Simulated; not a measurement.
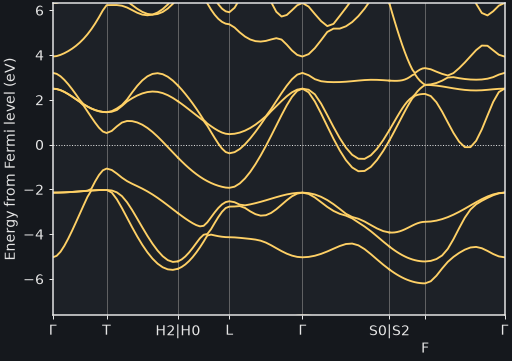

Band structure. Energies are counted from the Fermi level.

### Which Bravais lattice do the labels of the path belong to?

A rhombohedral lattice: the path Γ–T–H2|H0–L–Γ–S0|S2–F–Γ runs through the special points of its Brillouin zone.

System: GeI, space group R-3m (No. 166), 2 atoms in the cell.

```yaml
crystal:
  lattice:
    - [1.95467, 1.12853, 4.45147]
    - [-1.95467, 1.12853, 4.45147]
    - [0.00000, -2.25706, 4.45147]
  atoms:
    - { symbol: Ge, position: [0.50000, 0.50000, 0.50000] }
    - { symbol: I, position: [0.00000, 0.00000, 0.00000] }
```

Level of theory: DFT PBE, scalar-relativistic, plane waves, PAW, no spin polarisation, 15×15×15 k mesh, 420 eV cutoff.

### Metal, semiconductor or insulator?

A metal: 2 bands cross the Fermi level along this path.

### Which levels at T lie nearest to the Fermi level?

At T the nearest levels lie 1.07 eV below and 0.52 eV above the Fermi level.

The structure is an invented one, so it need not be a known or stable phase.

Time and hardware: the PBE single point behind this (2 atoms in its input) took 74 s (wall time) on one thread of Arm Neoverse V1, with a peak memory of 0.75 GiB. Command: `dft run input.yaml --threads 1 --pin off --max-ram 2048MiB --backend cpu --events-out ev --progress --plain --runs-dir out`. The host was shared, and the program was a development build.
